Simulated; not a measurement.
# One crystal, many levels of theory: CaI2 (2H monolayer)

Wanted: a ladder of band gaps for CaI2 (2H monolayer), from density functionals to G0W0.

Method: density functionals, hybrids and G0W0, plane waves, PAW.

**1. The structure**

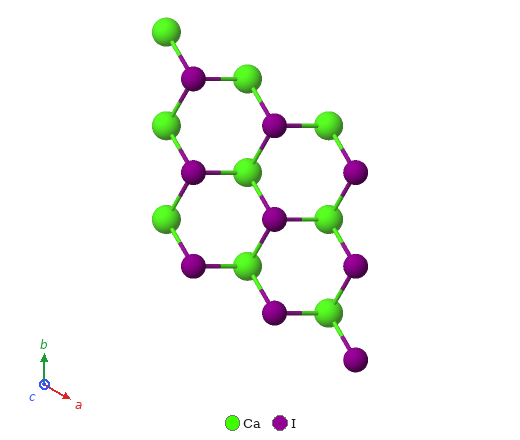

Start, viewed from above; calcium green, iodine purple. 3×3×1 cells are drawn.

The cell holds 3 atoms: 1 Ca and 2 I. Cell: a = 4.377 Å, b = 4.377 Å, c = 31.000 Å, α = 90.0°, β = 90.0°, γ = 120.0°. Vacuum lies along c.

The structure was relaxed with PBE. The runs that relaxed it are not among those shown. Spin-orbit coupling is left out unless a step names it. The default PAW set here is soft_2. Its files were made with PBE. The Coulomb interaction is cut off across the vacuum.

**2. PBE on the 6×6×1 mesh**

Levels along a band path and on the mesh show where this functional puts the band edges.

This step: DFT, PBE, plane waves, PAW.

Contents of input.yaml:

```yaml
crystal:
  lattice:
    - [4.3768936051, 0.0, 0.0]
    - [-2.1884468026, 3.7905010517, 0.0]
    - [0.0, 0.0, 31.0]
  atoms:
    - { symbol: Ca, position: [0.3333333333, 0.6666666667, 0.5] }
    - { symbol: I, position: [0.6666666667, 0.3333333333, 0.5627600542] }
    - { symbol: I, position: [0.6666666667, 0.3333333333, 0.4372399458] }
  periodic: [true, true, false]
kpoints:
  mp_grid: { grid: [6, 6, 1] }
  band_path:
    path:
      - [0, 0, 0]
      - [0.5, 0, 0]
      - [0.3333333333333, 0.3333333333333, 0]
      - [0, 0, 0]
    npoints: 10
hamiltonian:
  xc: pbe
scf:
  occupations: { method: fermi_dirac, width: 0.02 }
  n_extra_bands: 5
output:
  eigenvalues: true
  forces: true
  stress: true
  write_density: true
  write_potential: true
  elf: true
  volumetric_format: npy
```

Run with:

```sh
$ dft run input.yaml --threads 4 --pin off --max-ram 13824MiB --backend cpu --events-out ev --progress --plain --runs-dir out
```

Numbers of over 12 decimals in the logs are rounded to 6 here.

The program printed:

```text
scf.n_extra_bands = 5 over 22 filled bands (N_el = 44.0): the run solves 27 bands
Engine: dft, aarch64-unknown-linux-gnu
Pseudopotentials: kind: paw
Pseudopotential: Ca, paw, valence charge 10, recommended cutoff 420 eV (normal), Ca.paw
Pseudopotential: I, paw, valence charge 17, recommended cutoff 420 eV (normal), I.paw
Functional definition: PBE
  parameter kappa = 0.804
  parameter beta = 0.066725
  exchange = pbe_x(kappa = kappa, mu = beta*pi^2/3)
  correlation = pbe_c(beta = beta)
Crystal: 3 atoms, lattice volume = 514.309 Å³
Basis set: ecut = 420 eV, 10129 PW (Γ), exchange–correlation on 60×60×432 points (8 copies of the dense FFT grid, shifted against one another)
Bands: 27, of which v1, the nominal top of the filled ones, is band 22 counted from 1 (21 counted from 0)
Symmetry: 12 space group operations
Space group: P-6m2 (ITA 187), of the structure as read, at distance tolerance 8.0e-5 Å
k-points: 7 of 36 (time reversal used)
Non-local potential: Ca, projectors of the file, l = 0: 3, l = 1: 2, l = 2: 2
Non-local potential: I, projectors of the file, l = 0: 2, l = 1: 2, l = 2: 2, l = 3: 2
PAW form: soft (Blöchl's): semilocal exchange-correlation on the pseudo side does not see the compensation charge
PAW one-centre angular grid: Ca, 110 points (default); XC on 64 Gauss nodes
PAW one-centre angular grid: I, 590 points (default); XC on 64 Gauss nodes
Initial density: superposition of atomic densities (neutral atoms: chi_scale 0, normalization atom), corrected by the library's trained network
Initial wavefunctions: pseudopotential atomic-orbital guess
Functional: x = pbe(κ = 0.804, μ = 0.219515), c = pbe(β = 0.066725)
SCF iter   1: F=—  HF=-16847.295615 eV  |F-HF|=—  |Δ(HF+E_count)|=         —  Δρ=7.72e-4  dr2=1.18e-2  ethr=1.77e-3  ⟨swp⟩=21.6  Hψ=1840  notcnv=0
preconditioner: auto → Resta (q_TF=auto, 1.811 Å⁻¹)  ε∞=1.6  [insulator: Δε(μ)=3.267 eV  Ē_g=8.399 eV  σ=0.020 eV  W_gap=1.00  n_scr=58 (ndim 8)  ℏωp=6.5 eV  f_vac=0.750  D(μ)=0.00/eV (n_scr^D=0)  ε∞_Penn≈1.6  vacuum switching on, ρ_ref=5.1e-3 e/Å³]
SCF iter   2: F=—  HF=-16847.294929 eV  |F-HF|=—  |Δ(HF+E_count)|=   6.87e-4  Δρ=3.45e-4  dr2=1.70e-3  ethr=2.68e-5  ⟨swp⟩=5.4  Hψ=552  notcnv=0  defer=7
SCF iter   3: F=—  HF=-16847.295094 eV  |F-HF|=—  |Δ(HF+E_count)|=   1.65e-4  Δρ=1.63e-4  dr2=2.05e-4  ethr=3.87e-6  ⟨swp⟩=3.9  Hψ=395  notcnv=0  defer=7
SCF iter   4: F=—  HF=-16847.296012 eV  |F-HF|=—  |Δ(HF+E_count)|=   9.18e-4  Δρ=2.93e-5  dr2=7.94e-6  ethr=4.65e-7  ⟨swp⟩=2.6  Hψ=283  notcnv=0  defer=7
SCF iter   5: F=—  HF=-16847.296174 eV  |F-HF|=—  |Δ(HF+E_count)|=   1.63e-4  Δρ=6.43e-6  dr2=2.65e-7  ethr=1.80e-8  ⟨swp⟩=4.0  Hψ=418  notcnv=0  defer=7
SCF iter   6: F=-16847.296175 eV  HF=-16847.296175 eV  |F-HF|=1.93e-7  |Δ(HF+E_count)|=   2.07e-7  Δρ=1.97e-6  dr2=2.40e-8  ethr=2.27e-10  ⟨swp⟩=22.6  Hψ=1776  notcnv=0
SCF 1 converged in 6 iterations: F = -16847.296175 eV  dr2 = 2.40e-8
[...]
NSCF: frozen V_eff on 31 k-points
WARN: The output density's exchange-correlation potential varies sharply where the density is thin. Do not read a vacuum level from v_tot or v_xc, or from such a field of the output density. On a cell that repeats whose density bears no net charge and no dipole along the vacuum's axis use v_es (v_loc + v_h of the components); under efield.dipole_correction with no amplitude use v_es + v_field, which holds any externa [...]
SCF converged after 6 iterations
Free energy (F): -16847.296175 eV
Harris-Foulkes:  -16847.296175 eV  (|F-HF|=1.93e-7)
Internal energy: -16847.296175 eV  (E = F + TS)
E sigma→0 (E₀):  -16847.296175 eV
Fermi energy:    -5.070825 eV
--- Per-component energies (eV) ---
  E_band       = -1420.782630
  E_kinetic    = 654.503331
  E_local      = -65087.635016  (includes V_loc(G=0)·N_el)
  E_nonlocal   = -117.445534
  E_hartree    = 32228.598255
  E_xc         = -393.244295
  E_vxc        = -428.158576  (∫ρ·V_xc dr)
  E_paw        = -10491.716382  (= ΣΔE_a)
  E_vpaw       = -899.224417  (= ΣTr[D̂ρ^β])
  E_aug_tail   = -0.000030  (compensation charges beyond the density's cutoff)
  E_ewald      = 26359.643495
  E_smearing   = -0.000000  (= −TS)
  E_closure    = 0.000000  (closes the sum)
  Σ components = -16847.296175   (vs F -16847.296175, Δ=0.00e0)
--- Forces (eV/Å), atoms counted from 1 ---
  atom   1  Ca     0.00000000    -0.00000000     0.00000000
  atom   2  I     -0.00000000    -0.00000000     0.00079713
  atom   3  I     -0.00000000    -0.00000000    -0.00079713
  max |Σ_I F_I| component: 2.20e-17 eV/Å
--- 2D stress c σ (N/m, compression-positive) ---
        0.013478      -0.000000       0.000000
       -0.000000       0.013478       0.000000
        0.000000       0.000000       0.000000
  P = ½ c Tr σ = 0.0135 N/m
--- Band table (eV; the first three rows and the last of 7) ---
  k-point 0: bands = [... 18 lower, -7.0348, -7.0348, -6.7265, -6.7265, -2.5417, -2.3897, -1.8881, -1.8881, ... 1 higher]
  k-point 1: bands = [... 18 lower, -7.2757, -7.0991, -7.0005, -6.8873, -2.7344, -1.8294, -1.8021, -1.7871, ... 1 higher]
  k-point 2: bands = [... 18 lower, -8.0934, -7.2250, -7.1689, -6.9366, -3.2418, -1.6088, -1.4750, -1.4705, ... 1 higher]
  k-point 6: bands = [... 18 lower, -8.2567, -8.2113, -7.9127, -6.8819, -2.7822, -1.7816, -1.1581, -1.0194, ... 1 higher]
```

Run time: 8.1 s. Hardware: 4 threads of Arm Neoverse V1, shared host; peak memory 0.8 GiB.

In the SCF lines HF is the Harris–Foulkes energy and dr2 the Hartree energy of the density residual, in eV; the loop may stop once dr2 is under the threshold and the program's other checks hold. Hψ counts applications of the Hamiltonian.

This step gave:

```yaml
filled_bands: 22
gap: 3.319 eV
valence_top_at: Γ
conduction_bottom_at: M
least_direct_gap: 3.488 eV
cell_height: 31 Å
thickness_between_outer_atoms: 3.891 Å
ionisation_potential_top_face: 6.727 eV
electron_affinity_top_face: 3.407 eV
```

Over mesh and path the gap is 3.319 eV, from k = Γ to k = (0.500, 0.000, 0.000). The least direct gap found is 3.488 eV, at k = (0.500, 0.000, 0.000). The program's warnings for this run: xc potential rough in thin density.

**3. PBE+SOC on the 6×6×1 mesh**

This run has two-component orbitals with spin-orbit coupling.

This step: DFT, PBE with spin-orbit coupling, plane waves, PAW.

input.yaml: that of step 2 with these lines changed.

```diff
@@ -22,4 +22,7 @@
 scf:
-  occupations: { method: fermi_dirac, width: 0.02 }
-  n_extra_bands: 5
+  occupations: { method: fixed }
+  n_extra_bands: 10
+magnetization:
+  noncollinear: true
+  spin_orbit: true
 output:
@@ -28,5 +31 @@
   stress: true
-  write_density: true
-  write_potential: true
-  elf: true
-  volumetric_format: npy
```

The program printed:

```text
[...]
non-collinear run that drives no moment, with spin-orbit: no starting moment large enough to seed its density (crystal.atoms[].spin), no starting occupations that ask for one, no magnetisation constraint and no magnetic field, so the semilocal B_xc is pinned to zero
Crystal: 3 atoms, lattice volume = 514.309 Å³
Basis set: ecut = 420 eV, 10129 PW (Γ), exchange–correlation on 60×60×432 points (8 copies of the dense FFT grid, shifted against one another)
Bands: 54, of which v1, the nominal top of the filled ones, is band 44 counted from 1 (43 counted from 0)
Symmetry: 12 space group operations + 12 with time reversal
[...]
k-points: 7 of 36 (time reversal used)
Projection manifold: j_resolved (fully-relativistic pseudo-atomic orbitals)
[...]
iter 1 solved again at ethr=1.04e-3 eV; its pass at ethr=3.10e-3 eV (dr2=4.60e-1 eV) is discarded
[...]
Fermi energy:    -6.383684 eV
[...]
--- Forces (eV/Å), atoms counted from 1 ---
  atom   1  Ca    -0.00000000    -0.00000000     0.00000000
  atom   2  I     -0.00000000    -0.00000000     0.00879286
  atom   3  I     -0.00000000    -0.00000000    -0.00879286
  max |Σ_I F_I| component: 3.01e-17 eV/Å
--- 2D stress c σ (N/m, compression-positive) ---
        0.031911      -0.000000       0.000000
       -0.000000       0.031911       0.000000
        0.000000       0.000000       0.000000
  P = ½ c Tr σ = 0.0319 N/m
--- Band table (eV; the first three rows and the last of 7) ---
  k-point 0: bands = [... 40 lower, -6.7215, -6.7215, -6.3837, -6.3837, -2.5320, -2.5320, -2.3769, -2.3769, ... 6 higher]
  k-point 1: bands = [... 40 lower, -6.7651, -6.7651, -6.6785, -6.6785, -2.7223, -2.7223, -1.8388, -1.8388, ... 6 higher]
  k-point 2: bands = [... 40 lower, -7.0695, -7.0695, -6.7317, -6.7317, -3.2309, -3.2309, -1.5979, -1.5979, ... 6 higher]
  k-point 6: bands = [... 40 lower, -7.8527, -7.6422, -6.8197, -6.8086, -2.8128, -2.7300, -1.7696, -1.7664, ... 6 higher]
[key lines of the parts left out:]
SCF converged after 9 iterations
Magnetization: |M| = 0.0000 μB,  M = (+0.0000, +0.0000, +0.0000) μB
Free energy (F): -16853.405050 eV
```

The job ended after 57 s (4 threads; peak memory 2.1 GiB; 3.8 min of CPU time).

This step gave:

* filled bands: 44
* gap: 2.987 eV
* valence top at: Γ
* conduction bottom at: M
* least direct gap: 3.319 eV
* cell height: 31 Å
* thickness between outer atoms: 3.891 Å
* ionisation potential (top face): 6.384 eV
* electron affinity (top face): 3.397 eV

Over mesh and path the gap is 2.987 eV, from k = Γ to k = (0.500, 0.000, 0.000). The least direct gap found is 3.319 eV, at k = (0.500, 0.000, 0.000). PBE+SOC against PBE: 2.987 − 3.319 = −0.332 eV, with the same mesh, set of files (read in its fully relativistic form for the spin-orbit run) and cutoff, and both edges at the same k points.

**4. r2SCAN on the 6×6×1 mesh**

r2SCAN is a meta-GGA: it depends on the kinetic-energy density as well as on the density and its gradient.

This step: DFT, r2SCAN, plane waves, PAW.

input.yaml: that of step 3 with these lines changed.

```diff
@@ -13,16 +13,9 @@
   band_path:
-    path:
-      - [0, 0, 0]
-      - [0.5, 0, 0]
-      - [0.3333333333333, 0.3333333333333, 0]
-      - [0, 0, 0]
-    npoints: 10
+    path: [[0.0, 0.0, 0.0], [0.5, 0.0, 0.0], [0.3333333333, 0.3333333333, 0.0]]
+    npoints: 1
 hamiltonian:
-  xc: pbe
+  xc: r2scan
 scf:
   occupations: { method: fixed }
-  n_extra_bands: 10
-magnetization:
-  noncollinear: true
-  spin_orbit: true
+  n_extra_bands: 5
 output:
@@ -31 +24,5 @@
   stress: true
+  write_density: true
+  write_potential: true
+  elf: true
+  volumetric_format: npy
```

The program printed:

```text
[...]
Crystal: 3 atoms, lattice volume = 514.309 Å³
Basis set: ecut = 500 eV, 12911 PW (Γ), exchange–correlation on 128×128×960 points (64 copies of the dense FFT grid, shifted against one another)
Bands: 27, of which v1, the nominal top of the filled ones, is band 22 counted from 1 (21 counted from 0)
Symmetry: 12 space group operations
[...]
k-point 1: bands = [... 18 lower, -7.6223, -7.4539, -7.3470, -7.2328, -2.6273, -1.6332 (-1.6332°), -1.6191 (-1.6191°), -1.5778, ... 1 higher]
  k-point 2: bands = [... 18 lower, -8.4621, -7.5883, -7.5188, -7.2794, -3.1678, -1.3761, -1.2805, -1.2653, ... 1 higher]
  k-point 6: bands = [... 18 lower, -8.6336, -8.5832, -8.2805, -7.2224, -2.7131, -1.5939, -0.9503, -0.7954, ... 1 higher]
  ° read free of the cell's end (the report's vacuum.weakly_bound_levels)
[key lines of the parts left out:]
SCF converged after 7 iterations
Free energy (F): -16882.914044 eV
Fermi energy:    -7.070867 eV
P = ½ c Tr σ = -0.1845 N/m
```

Wall time 10 s (4 threads); peak memory 1.5 GiB; 39 s of CPU time.

Numbers from this step:

- gap: 3.724 eV
- valence top at: Γ
- conduction bottom at: M
- least direct gap: 3.889 eV
- ionisation potential (top face): 7.071 eV
- electron affinity (top face): 3.347 eV

Over mesh and listed points the gap is 3.724 eV, from k = Γ to k = (0.500, 0.000, 0.000). The least direct gap found is 3.889 eV, at k = (0.500, 0.000, 0.000). r2SCAN against PBE: 3.724 − 3.319 = +0.405 eV. The runs also differ in plane-wave cutoff (420 eV and 500 eV), so how much of this comes from the functional alone is not known. The program's warnings for this run: xc potential rough in thin density.

**5. HSE06 on the 3×3×1 mesh**

HSE06 mixes in a quarter of exact exchange at short range.

This step: DFT, HSE06, plane waves, PAW.

input.yaml: that of step 4 with these lines changed.

```diff
@@ -11,3 +11,3 @@
 kpoints:
-  mp_grid: { grid: [6, 6, 1] }
+  mp_grid: { grid: [3, 3, 1] }
   band_path:
@@ -16,3 +16,3 @@
 hamiltonian:
-  xc: r2scan
+  xc: hse06
 scf:
@@ -20,6 +20,5 @@
   n_extra_bands: 5
+  convergence: { dr2_threshold: 1.0e-10 }
 output:
   eigenvalues: true
-  forces: true
-  stress: true
   write_density: true
```

The program printed:

```text
[...]
davidson cushion auto → on  (no smearing: the cushion is to keep the highest requested band from converging to the state above it; pin scf.eigensolver.cushion to override)
Crystal: 3 atoms, lattice volume = 514.309 Å³
Basis set: ecut = 420 eV, 10129 PW (Γ)
Bands: 27, of which v1, the nominal top of the filled ones, is band 22 counted from 1 (21 counted from 0)
Symmetry: 12 space group operations
[...]
k-points: 3 of 9 (time reversal used)
[...]
Internal energy: -16857.686218 eV  (E = F + TS)
E sigma→0 (E₀):  -16857.686218 eV
Fermi energy:    -7.415377 eV
[...]
--- Band table (eV) ---
  k-point 0: bands = [... 18 lower, -7.7490, -7.7490, -7.4154, -7.4154, -2.3015, -1.8271, -1.2393, -1.2393, ... 1 higher]
  k-point 1: bands = [... 18 lower, -8.8988, -7.9764, -7.8860, -7.6416, -2.8772, -1.0328, -0.8421, -0.6872, ... 1 higher]
  k-point 2: bands = [... 18 lower, -9.0985, -9.0120, -8.7155, -7.5770, -2.3712, -1.1484, -0.4573, -0.1918, ... 1 higher]
  the weakly bound empty levels are not read free of the cell's end (exact_exchange)
[key lines of the parts left out:]
Free energy (F): -16857.686218 eV
```

The job ended after 49 s (4 threads; peak memory 1.2 GiB; 3 min of CPU time).

This step gave:

- gap: 4.332 eV
- valence top at: Γ
- conduction bottom at: M
- least direct gap: 4.509 eV
- ionisation potential (top face): 7.415 eV
- electron affinity (top face): 3.084 eV
- exact-exchange fraction: 0.25

Over mesh and listed points the gap is 4.332 eV, from k = Γ to k = (0.500, 0.000, 0.000). The least direct gap found is 4.509 eV, at k = (0.500, 0.000, 0.000). On the 3×3×1 mesh alone the same run gives 4.538 eV, so that mesh misses an edge of HSE06: 4.538 − 4.332 = +0.206 eV. HSE06 against PBE: 4.332 − 3.319 = +1.013 eV. The runs also differ in mesh (6×6×1 and 3×3×1), so how much of this comes from the functional alone is not known. The program's warnings for this run: xc potential rough in thin density.

**6. PBE0 on the 3×3×1 mesh**

PBE0 mixes in a quarter of exact exchange at all distances.

This step: DFT, PBE0, plane waves, PAW.

input.yaml: that of step 5 with these lines changed.

```diff
@@ -16,3 +16,3 @@
 hamiltonian:
-  xc: hse06
+  xc: pbe0
 scf:
@@ -20,8 +20,3 @@
   n_extra_bands: 5
-  convergence: { dr2_threshold: 1.0e-10 }
 output:
   eigenvalues: true
-  write_density: true
-  write_potential: true
-  elf: true
-  volumetric_format: npy
```

The program printed:

```text
[...]
Crystal: 3 atoms, lattice volume = 514.309 Å³
Basis set: ecut = 420 eV, 10129 PW (Γ)
Bands: 27, of which v1, the nominal top of the filled ones, is band 22 counted from 1 (21 counted from 0)
Symmetry: 12 space group operations
[...]
k-points: 3 of 9 (time reversal used)
[...]
SCF iter   1: F=—  HF=-16847.242973 eV  |F-HF|=—  |Δ(HF+E_count)|=         —  Δρ=7.18e-4  dr2=1.16e-2  ethr=1.77e-3  ⟨swp⟩=12.0  Hψ=437  notcnv=0
[...]
Internal energy: -16856.156151 eV  (E = F + TS)
E sigma→0 (E₀):  -16856.156151 eV
Fermi energy:    -7.786979 eV
[...]
--- Band table (eV) ---
  k-point 0: bands = [... 18 lower, -8.1288, -8.1288, -7.7870, -7.7870, -1.9795, -1.4616, -0.8606, -0.8606, ... 1 higher]
  k-point 1: bands = [... 18 lower, -9.2976, -8.3579, -8.2668, -8.0217, -2.5321, -0.6703, -0.4730, -0.3035, ... 1 higher]
  k-point 2: bands = [... 18 lower, -9.4956, -9.4135, -9.1099, -7.9562, -2.0237, -0.7758, -0.0803, 0.1925, ... 1 higher]
  the weakly bound empty levels are not read free of the cell's end (exact_exchange)
[key lines of the parts left out:]
Free energy (F): -16856.156151 eV
```

Run time: 47 s. Hardware: 4 threads; peak memory 1.2 GiB; 2.9 min of CPU time.

This step gave:

```yaml
gap: 5.039 eV
valence_top_at: Γ
conduction_bottom_at: M
least_direct_gap: 5.223 eV
ionisation_potential_top_face: 7.787 eV
electron_affinity_top_face: 2.748 eV
exact_exchange_fraction: 0.25
```

Over mesh and listed points the gap is 5.039 eV, from k = Γ to k = (0.500, 0.000, 0.000). The least direct gap found is 5.223 eV, at k = (0.500, 0.000, 0.000). On the 3×3×1 mesh alone the same run gives 5.255 eV, so that mesh misses an edge of PBE0: 5.255 − 5.039 = +0.216 eV. PBE0 against HSE06: 5.039 − 4.332 = +0.707 eV, with the same mesh, files and cutoff, and both edges at the same k points.

[end of part 1 of 2]

[Paths, hosts, dates, memory and timing lines, banners, echoed tables and standing remarks are left out of the program output.]

[Logs are printed without paths, hosts, clocks, repeated set-up lines and the standing remarks that a program may print on its own settings, such as how far it seeks lower states.]

[Runs of the session that timed out or met a known fault of the program may be left out.]

[Cells called generated may have been cut or substituted from an entry of the Crystallography Open Database or the Materials Project.]

[Hosts, paths, dates, database ids (printed as entryN), source tags and the programs' standing remarks are cut or masked in the printed files.]
